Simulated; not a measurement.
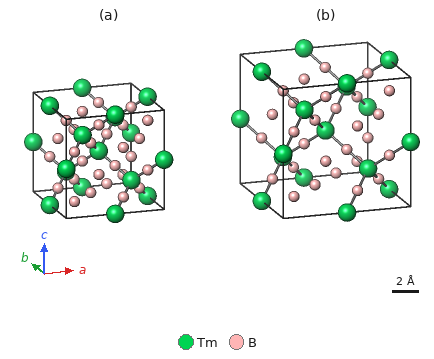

The structure of crystalline TmB4 (a generated structure, set up in Fd-3m) (coarse preliminary run) before (left) and after (right) a relaxation, at one scale.

A ball-and-stick model of the conventional cell (4 times the calculation's cell), seen slightly off an axis. Lengths and directions refer to the drawn axes.

All numbers below come from an electronic-structure code, DFT PBE, scalar-relativistic, plane waves, PAW; 4f electrons in the core of a trivalent norm-conserving potential.

Input file:
```yaml
crystal:
  lattice:
    - [0.0, 3.99664042, 3.99664042]
    - [3.99664042, 0.0, 3.99664042]
    - [3.99664042, 3.99664042, 0.0]
  atoms:
    - { symbol: Tm, position: [0.5, 0.5, 0.5] }
    - { symbol: Tm, position: [0.75, 0.75, 0.75] }
    - { symbol: B, position: [0.125, 0.125, 0.125] }
    - { symbol: B, position: [0.125, 0.125, 0.625] }
    - { symbol: B, position: [0.125, 0.625, 0.125] }
    - { symbol: B, position: [0.625, 0.125, 0.125] }
    - { symbol: B, position: [0.625, 0.625, 0.625] }
    - { symbol: B, position: [0.625, 0.625, 0.125] }
    - { symbol: B, position: [0.625, 0.125, 0.625] }
    - { symbol: B, position: [0.125, 0.625, 0.625] }
basis:
  ecutwfc: 690
kpoints:
  mp_grid: { grid: [4, 4, 4] }
hamiltonian:
  xc: pbe
  pseudopotentials:
    kind: paw
    paw: { Tm: "pseudopotentials/pbe/nc/lanthanide_3plus/Tm.nc.paw" }
scf:
  occupations: { method: gaussian, width: 0.1 }
  lower_state_search: "off"
output:
  forces: true
  stress: true
  eigenvalues: true
relax:
  adjacent_minimum: "off"
  f_tol: 0.04
  max_steps: 70
  cell: { stress_tol: 0.4 }
```

Run as
```bash
dft run input.yaml --threads 1 --pin off --max-ram 2560MiB --backend cpu --events-out ev --progress --plain --runs-dir out
```

**Summarise the run.**

No atom moves by more than 0.005 Å relative to the cell. The drawn cell changes as follows: a = b = c 7.993 → 10.410 Å (+30.2 %); the volume changes by +120.9 %. Among the contacts that change: Tm1–Tm2 3.461 → 4.508 Å, Tm1–B10 1.731 → 2.254 Å. The space group stays Fd-3m (No. 227). Over 8 accepted moves (10 points after the start) the energy falls by 1218 meV per atom. All forces vanish by symmetry, so only the cell relaxes. The pressure goes from 45.09 to −0.02 GPa. The SCF was repeated twice at an unchanged geometry on a basis and grid sized afresh for the cell, which shifted the energy by 109 meV per atom at most. The run took 81 s on 1 thread of Arm Neoverse V1, on a shared host, peak memory 0.61 GiB.
